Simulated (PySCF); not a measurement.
# Run report: C$_{5}$H$_{14}$SSi$_{2}$, NMR shielding calculation

System: C$_{5}$H$_{14}$SSi$_{2}$, SMILES C=C[Si@H](C)S[SiH](C)C.
Method: GIAO wB97X-D/6-31G* NMR shielding, non-relativistic, gas phase (PySCF 2.14.0).

The geometry comes from this level: GFN2-xTB. Figures and captions count atoms from 1; the log counts them from 0 in places.

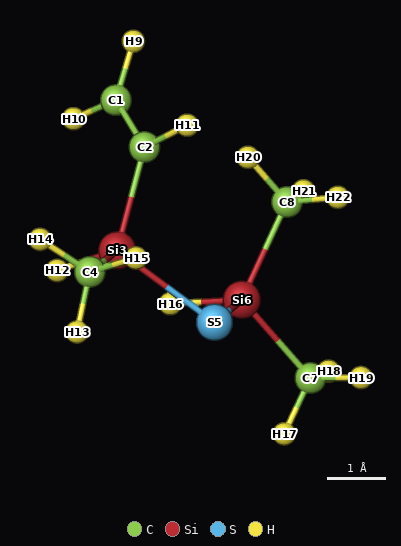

**Figure 1.** The structure as given in the input (ball-and-stick view, seen at a tilt; atoms are numbered from 1 in the order of the input). Bond lengths as drawn: C–C 1.32 Å, C–H 1.08 to 1.09 Å, C–Si 1.88 to 1.90 Å, H–Si 1.46 to 1.47 Å and S–Si 2.16 to 2.17 Å.

### Results in brief

```csv
quantity,value
outcome,converged
total energy,−1176.069846 hartree
HOMO,−8.53 eV
LUMO,1.58 eV
dipole moment,1.91 D
"isotropic shielding, C",63.0 to 196.6 ppm
"isotropic shielding, Si",407.2 to 408.1 ppm
"isotropic shielding, S",783.6 ppm
"isotropic shielding, H",26.1 to 32.7 ppm
hardware,"1 CPU thread, shared host"
wall time,27 s
peak memory,0.84 GiB
```

### Input file
```
{"job": {"xc": "wB97X-D", "basis": "6-31G*", "kind": "nmr", "pop": false}, "charge": 0, "multiplicity": 1}
C      1.828268     1.111472     1.930421
C      1.867079     0.873522     0.628822
Si     1.573205    -0.809168    -0.166930
C      2.986917    -1.238411    -1.351136
S     -0.206692    -0.748238    -1.390718
Si    -1.813464    -0.331021    -0.000701
C     -3.408155    -0.679859    -0.961866
C     -1.730063     1.476743     0.571625
H      1.995050     2.093081     2.348775
H      1.629637     0.327005     2.643051
H      2.068230     1.703921    -0.039037
H      1.369153    -1.831546     0.862219
H      2.798533    -2.181677    -1.853532
H      3.929374    -1.320986    -0.818949
H      3.098593    -0.477593    -2.118080
H     -1.650912    -1.242627     1.136896
H     -3.452678    -1.715278    -1.284529
H     -4.282872    -0.480807    -0.350622
H     -3.471482    -0.059127    -1.851068
H     -0.805337     1.678098     1.105196
H     -2.556351     1.715033     1.234158
H     -1.776444     2.156849    -0.274843
```

The first line tells a small driver script what to run in PySCF; the rest is the geometry in Å.

Run as:
```bash
OMP_NUM_THREADS=1 python <driver script> task.json out
```

### The program's output
```
coarse grid: 18984 points
cycle   1  E = -1176.0985264408  dE =  5.673e-01  |g| = 4.581e-01  |ddm| = 3.948e+00
cycle   2  E = -1176.1357238938  dE = -3.720e-02  |g| = 3.027e-01  |ddm| = 8.154e-01
cycle   3  E = -1176.1610610640  dE = -2.534e-02  |g| = 2.847e-02  |ddm| = 3.346e-01
cycle   4  E = -1176.1613391426  dE = -2.781e-04  |g| = 1.353e-02  |ddm| = 5.386e-02
cycle   5  E = -1176.1613875151  dE = -4.837e-05  |g| = 3.352e-03  |ddm| = 1.594e-02
cycle   6  E = -1176.1613908906  dE = -3.376e-06  |g| = 1.075e-03  |ddm| = 4.586e-03
final grid: 166848 points
cycle   7  E = -1176.0698291757  dE = -1.138e-04  |g| = 7.660e-03  |ddm| = 3.429e-02
cycle   8  E = -1176.0698366820  dE = -7.506e-06  |g| = 6.043e-03  |ddm| = 1.242e-02
cycle   9  E = -1176.0698463401  dE = -9.658e-06  |g| = 3.343e-04  |ddm| = 5.556e-03
cycle  10  E = -1176.0698463880  dE = -4.793e-08  |g| = 2.139e-04  |ddm| = 7.823e-04
cycle  11  E = -1176.0698464000  dE = -1.195e-08  |g| = 5.049e-05  |ddm| = 2.417e-04
cycle  12  E = -1176.0698464009  dE = -9.204e-10  |g| = 1.188e-05  |ddm| = 8.490e-05
```

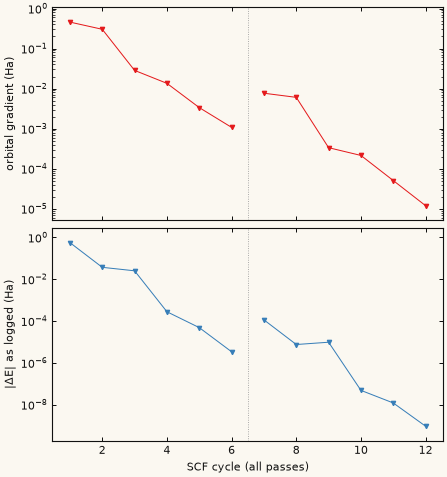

**Figure 2.** Convergence of the self-consistent field: orbital gradient and size of the energy change against the SCF cycle. The dotted line marks the change from a coarse to the final integration grid. The first 6 cycles use a coarse grid, the final grid takes over at cycle 7, and the field converges after 12 cycles in all.

```
converged SCF energy = -1176.0698464009

GIAO shielding tensors (ppm)
atom      isotropic    diamagn.    paramagn.     s11        s22        s33       span
  0 C       68.356     258.283    -189.927    -44.498     71.936    177.629    222.127
  1 C       63.012     258.739    -195.727    -46.421     54.856    180.601    227.022
  2 Si     408.111     883.871    -475.760    401.066    407.187    416.081     15.015
  3 C      196.605     250.963     -54.358    189.331    196.783    203.700     14.368
  4 S      783.633    1063.032    -279.399    732.614    793.866    824.418     91.805
  5 Si     407.205     883.067    -475.861    366.677    422.269    432.671     65.994
  6 C      196.106     250.975     -54.869    188.203    196.185    203.931     15.728
  7 C      194.190     254.412     -60.222    187.410    194.020    201.138     13.728
  8 H       26.422      30.160      -3.738     22.935     26.343     29.987      7.052
  9 H       26.505      33.500      -6.996     22.341     26.397     30.777      8.436
 10 H       26.100      32.329      -6.229     22.520     27.371     28.409      5.889
 11 H       27.180      33.223      -6.043     24.100     25.686     31.752      7.652
 12 H       32.084      29.697       2.388     27.199     30.247     38.807     11.608
 13 H       32.403      28.578       3.824     27.704     29.415     40.088     12.384
 14 H       32.021      30.507       1.514     27.462     30.579     38.022     10.560
 15 H       27.289      33.251      -5.962     24.009     26.127     31.732      7.723
 16 H       32.106      29.945       2.161     27.087     30.205     39.027     11.941
 17 H       32.461      29.205       3.256     27.592     29.584     40.206     12.614
 18 H       32.095      30.555       1.541     27.690     30.636     37.960     10.271
 19 H       31.845      34.836      -2.991     25.065     30.911     39.559     14.494
 20 H       32.724      31.463       1.261     28.026     29.730     40.415     12.389
 21 H       32.465      32.874      -0.409     29.282     30.056     38.057      8.776
```

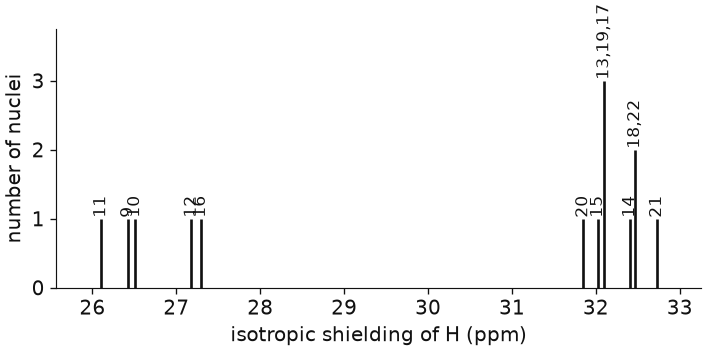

**Figure 3.** Isotropic shieldings of the hydrogen nuclei in this fixed geometry, labelled by atom number; shielding grows to the right, so chemical shift grows to the left. The least shielded is H11 (26.1 ppm), the most shielded H21 (32.7 ppm).

Hardware used: one thread of Arm Neoverse V2. The machine was shared with other jobs.
